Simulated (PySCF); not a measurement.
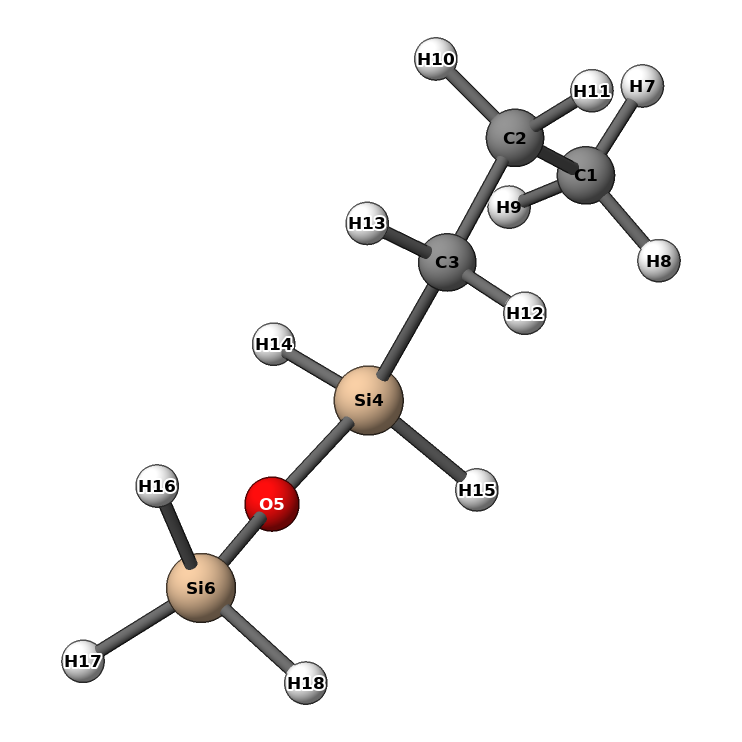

The questions are on isotropic NMR shieldings of the H atoms. Geometry: an image of a reaction path computed with GFN2-xTB, not a minimum. Properties computed with GIAO PBE0/pcSseg-1 NMR shielding, non-relativistic, gas phase (PySCF 2.14.0).

Give the isotropic NMR shieldings of the H atoms atom by atom.

| atom | σ (ppm) |
| --- | --- |
| H7 | 30.63 |
| H8 | 30.82 |
| H9 | 31.02 |
| H10 | 30.07 |
| H11 | 29.94 |
| H12 | 30.44 |
| H13 | 30.52 |
| H14 | 26.43 |
| H15 | 26.40 |
| H16 | 26.64 |
| H17 | 26.62 |
| H18 | 26.63 |

The PBE0/pcSseg-1 NMR shielding run behind this (18 atoms in its input) took 32 s of wall time on one thread of Arm Neoverse N1, with a peak memory of 0.84 GiB. The host was shared with other jobs, which can slow a run.
